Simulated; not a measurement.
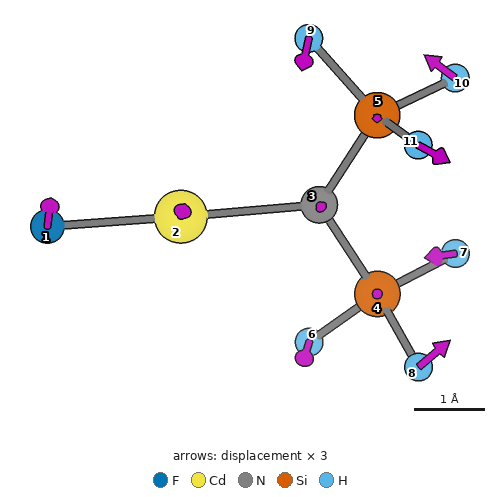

This is a relaxation of CdSi2NH6F. The starting structure is drawn; purple arrows show the displacements, 3 times their true length. The two geometries are superimposed by the best rigid fit.

Style: ball-and-stick. Shown at a tilt.

The start comes from PBE-D4/def2-SVP.

Method: RKS PBE0-D4/def2-TZVP. Set-up: force threshold 0.005 eV/Å; at most 150 steps.

Q: What happened in the run?

A: Over 14 geometry steps the energy falls by 5.34 kJ/mol. Largest force component: 0.54 eV/Å at the start, 0.0039 eV/Å at the end. The forces were under the threshold at step 5 (counted from 0), but the run went on from there. The largest move after the best rigid fit is that of F1, 0.26 Å. By element the largest moves are F 0.26 Å, H 0.25 Å, Cd 0.12 Å, N 0.06 Å, Si 0.04 Å. Near-neighbour distances that change, for instance: N3–Si4 1.757 → 1.723 Å, Si4–H6 1.509 → 1.492 Å, Cd2–N3 2.017 → 2.002 Å, F1–Cd2 1.937 → 1.929 Å.

Cost: the PBE0-D4/def2-TZVP relaxation behind this (11 atoms in its input) took 24 s of wall time on 4 threads of AMD EPYC 9R45. Launch command: `dft run in.yaml --threads 4 --pin off --events-out ev --progress --plain --max-ram 11315MiB`. The host was shared, and the program was a development build.
